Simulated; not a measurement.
# The band structure of In₂Se₃ quintuple layer, 2 layers

In₂Se₃ quintuple layer, 2 layers, a = 4.000 Å in the plane. These bands were computed with PBE (a plane-wave cutoff of 420 eV and 12 × 12 × 1 k-points). Zero is the top of the valence band.

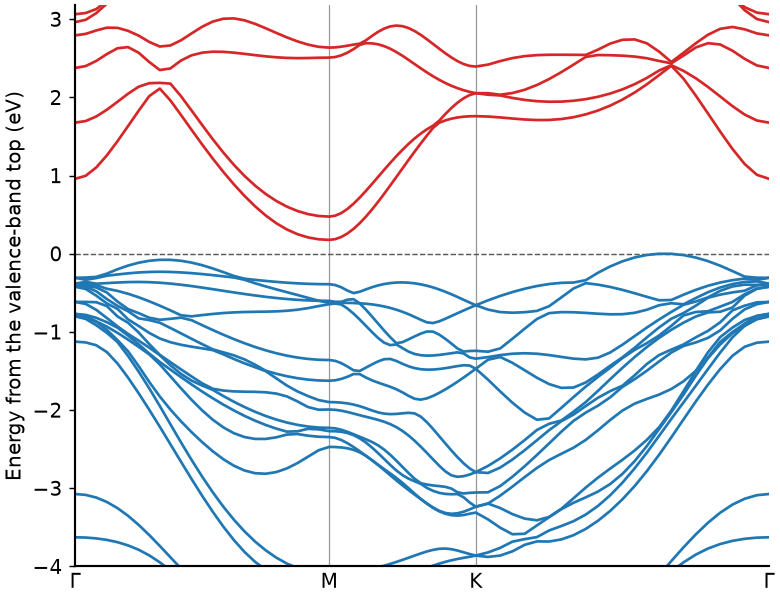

Along this path the valence-band top lies between Γ and K (about 38 % of the way from Γ) and the conduction-band bottom at M. The gap between them is 0.18 eV and indirect; the smallest vertical gap is 0.57 eV, at M. Spin–orbit coupling is left out.

The run (SCF, bands and DOS (altered settings), PBE, In2Se3, 10 atoms, k-mesh 12×12×1, cutoff 420 eV) took 8.4 min on 4 threads of Arm Neoverse N1, shared host.
